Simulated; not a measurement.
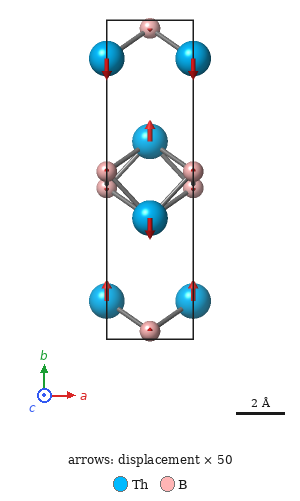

A relaxation of solid ThB (built on the CrB type) (coarse preliminary run). The starting structure is drawn; red arrows show the displacements (the part carried along by the change of the cell is left out), magnified 50 times.

The picture is a ball-and-stick view of the conventional cell (2 times the calculation's cell), seen along the c axis. Lengths and directions refer to the drawn axes.

Case: volume 20.433 Å^3/atom.

The calculation used DFT PBE, scalar-relativistic, plane waves, PAW. Set-up: plane-wave cutoff 420 eV; k-point mesh 6 × 6 × 6; occupations gaussian; smearing width 0.05 eV; no spin polarisation; cell relaxed at fixed volume; force threshold 0.01 eV/Å; at most 40 steps.

Atoms of which element are displaced furthest, and by how much?

Answer. Thorium: up to 0.019 Å, against 0.003 Å for boron.

Describe the change and its energy.

Answer. The largest moves relative to the cell, 0.019 Å, are those of Th atoms. By element the largest moves are Th 0.019 Å, B 0.003 Å. The drawn cell changes at constant volume: a 3.670 → 3.685 Å (+0.4 %), b 13.550 → 13.453 Å (−0.7 %), c 3.287 → 3.298 Å (+0.3 %). Near-neighbour distances that change, for instance: B–Th 2.776 → 2.787 Å, B–Th 2.696 → 2.706 Å, Th–Th 3.287 → 3.298 Å, B–B 1.784 → 1.790 Å. The space group stays Cmcm (No. 63). The energy falls by 1.0 meV per atom in 3 accepted moves (6 points after the start). The largest force component goes from 0.18 to 0.0086 eV/Å. The pressure goes from 0.70 to −0.12 GPa. The line search rejected the trial steps at points 1, 3 of the run. The SCF was repeated once at an unchanged geometry on a basis and grid sized afresh for the cell, which shifted the energy by less than 0.05 meV per atom at most.

Run time: the PBE fixed-volume relaxation behind this (4 atoms in its input) took 35 s of wall time on 2 threads (processor not recorded). The program was a development build.
